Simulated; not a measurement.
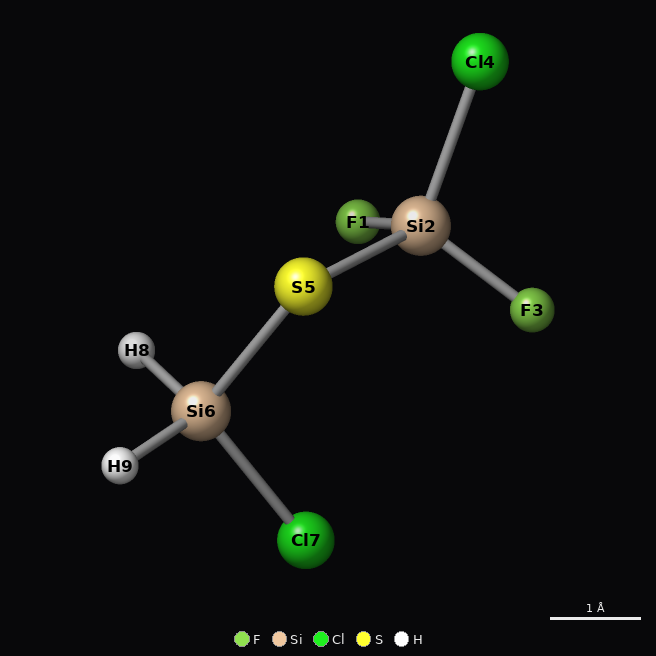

Atoms carry their numbers in the input. The computed structure is the end point of a PBE0-D4/def2-TZVP optimisation. No frequency run is at hand to confirm it as a minimum.

How are the neighbours of atom 2 arranged?

Si2 has 4 neighbours (F1 at 1.58, F3 at 1.57, Cl4 at 2.02, S5 at 2.10 Å); the arrangement is tetrahedral.

What is the geometry at Si6?

Si6 has 4 neighbours (S5 at 2.14, Cl7 at 2.04, H8 at 1.48, H9 at 1.48 Å); the arrangement is tetrahedral.

What is the geometry at S5?

S5 has 2 neighbours (Si2 at 2.10, Si6 at 2.14 Å); the arrangement is bent.

What is the dihedral angle Cl4–Si2–S5–Si6?

155° in size, that is anti.

Run time: the PBE0-D4/def2-TZVP relaxation behind this needed 48 s of wall time on one NVIDIA H100 GPU, with 2 threads of AMD EPYC 7R13. Shared host and GPU; development build.
